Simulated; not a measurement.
System: Ra⁺ (Z = 88, 87 electrons), configuration [Rn] 7s1 (high spin). It is put inside a hard spherical wall of varying radius. Computed with the in-house radial solver: scalar-relativistic Kohn-Sham, LDA (Slater exchange, Perdew-Wang correlation), spin-polarised, spherical densities, point nucleus. Wanted, and plotted below: the outer orbital energies (spin up), on a scale that is linear within ±10 eV and logarithmic beyond.

The levels rise as the wall closes in: 7s↑ goes from −8.19 eV at 20 bohr to 256.6 eV at 2 bohr and passes zero between 6 and 3 bohr. On compression 6d↑ drops below 7s↑ between 6 and 3 bohr; the level of higher l rises less. The fastest to rise is 7p↑ (by 315.4 eV), the slowest 6s↑ (by 79.1 eV): the wall presses hardest on the most extended orbitals.

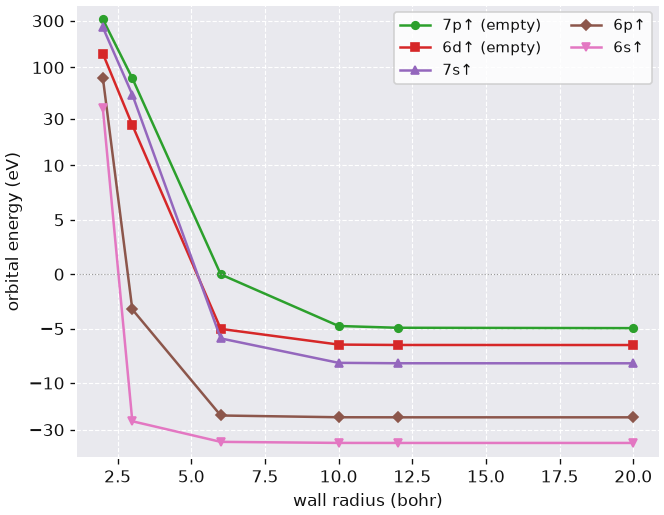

Timing: 6 timed runs behind this needed 0.39 to 0.47 s of wall time each (median 0.43 s), on one thread (processor not recorded).
